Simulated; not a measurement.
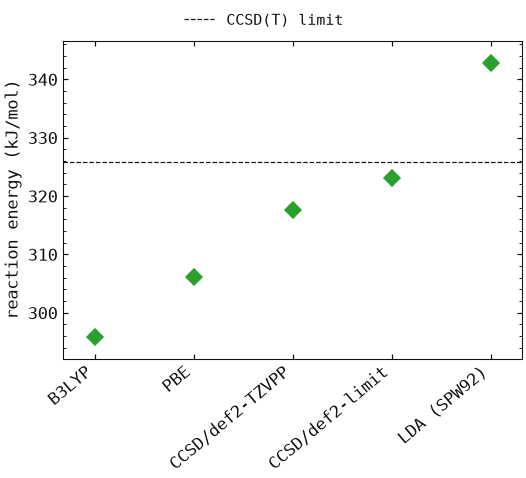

Electronic reaction energy of C₂H₇FSSi (C[Si](C)(F)S) → CH₃FSi (C[Si]F) [singlet] + CH₄S (CS) (SMILES in brackets) at several levels (functionals in def2-TZVPP unless a basis is named), isolated molecules at PBE0-D4 triple-zeta geometries, minima by their frequencies, no zero-point or thermal terms. The line is frozen-core CCSD(T) at the basis limit (MP2 extrapolated from triple and quadruple zeta, plus CCSD(T) less MP2 in a smaller set). The distance of CCSD/def2-TZVPP to the limit includes basis error. The limit lies 5.4 kJ/mol from CCSD(T)/def2-TZVPP, so the line itself is uncertain by a part of that.

Which level comes closest to the line (CCSD(T) limit), and which misses most?

Answer. Closest CCSD/def2-limit (323.1 kJ/mol), against 325.8 kJ/mol; farthest B3LYP (295.9 kJ/mol).

What do zero-point energy and temperature add?

Answer. Zero-point change −7.1 kJ/mol; at 298.15 K and 1 bar the CCSD(T) limit plus thermal terms gives an enthalpy of reaction of 320.3 and a free energy of 270.7 kJ/mol (harmonic PBE0-D4 modes, ideal gas).
